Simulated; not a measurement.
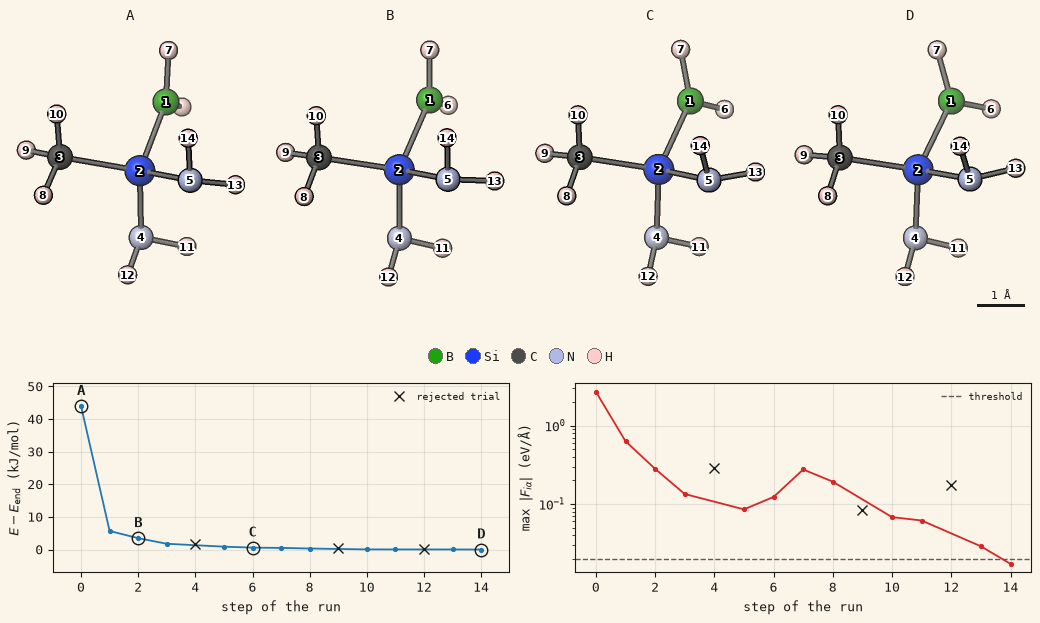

Frames of a relaxation of CH$_{9}$BN$_{2}$Si, marked on the history of the run. Style: ball-and-stick. Shown at a tilt.

The run prepares the start of a later molecular dynamics calculation, from a guessed geometry.

Computed with RKS B3LYP-D4/STO-3G.

Input file:
```yaml
crystal:
  periodic: [false, false, false]
  atoms:
    - { symbol: B, position_ang: [-0.7693, 1.6202, -0.3866] }
    - { symbol: Si, position_ang: [-0.098, -0.1056, -0.054] }
    - { symbol: C, position_ang: [0.8814, -0.0598, 1.5036] }
    - { symbol: "N", position_ang: [-1.3631, -1.2599, 0.1298] }
    - { symbol: "N", position_ang: [0.9521, -0.6121, -1.435] }
    - { symbol: H, position_ang: [-1.9866, 1.8392, -0.4593] }
    - { symbol: H, position_ang: [-0.0607, 2.5828, -0.5457] }
    - { symbol: H, position_ang: [1.3679, -1.0536, 1.7094] }
    - { symbol: H, position_ang: [0.2714, 0.2625, 2.4071] }
    - { symbol: H, position_ang: [1.7478, 0.6658, 1.428] }
    - { symbol: H, position_ang: [-1.9478, -1.3055, -0.7615] }
    - { symbol: H, position_ang: [-0.9837, -2.2017, 0.2923] }
    - { symbol: H, position_ang: [0.3137, -0.5405, -2.2958] }
    - { symbol: H, position_ang: [1.662, 0.1389, -1.5037] }
basis:
  gaussian: { orbitals: STO-3G }
hamiltonian:
  xc: b3lyp
  dispersion: d4
relax:
  f_tol: 0.02
  max_steps: 40
```

Run as
```bash
dft run input.yaml --threads 1 --pin off --max-ram 2048MiB --backend cpu --events-out ev --progress --plain --runs-dir out
```

### What happens along the run?

H6 moves most after the best rigid fit: 0.70 Å. Largest moves by element: H 0.70 Å, B 0.17 Å, N 0.16 Å, C 0.13 Å, Si 0.08 Å. Some distances before and after: B1–Si2 1.881 → 1.957 Å, B1–H6 1.239 → 1.173 Å, Si2–N4 1.722 → 1.765 Å, C3–H9 1.137 → 1.097 Å. Bond angles that change, for instance: B1–Si2–C3 108.5° → 116.3°, Si2–N5–H13 104.4° → 111.0°, Si2–N5–H14 104.2° → 110.0°. Among other motions, groups turn about B1–Si2 by about 35°, Si2–N5 by about 20°. Over 11 accepted moves (14 points after the start) the energy falls by 44.0 kJ/mol. Largest force component: 2.7 eV/Å at the start, 0.017 eV/Å at the end. The line search rejected the trial steps at points 4, 9, 12 of the run, counted from 0. From step 0 to 2: H11 moves most (0.16 Å), energy −40.5 kJ/mol. From step 2 to 6: H6 moves most (0.39 Å), energy −2.90 kJ/mol. From step 6 to 14: H6 moves most (0.20 Å), energy −0.58 kJ/mol.

Limits of the set-up: STO-3G is a minimal basis, so the numbers are rough.

Timing: the B3LYP-D4/STO-3G relaxation behind this (14 atoms in its input) took 91 s (wall time) on one thread of Intel Xeon Platinum 8259CL (Skylake/Cascade Lake), with a peak memory of 0.17 GiB. The host was shared with other jobs. The program was a development build.
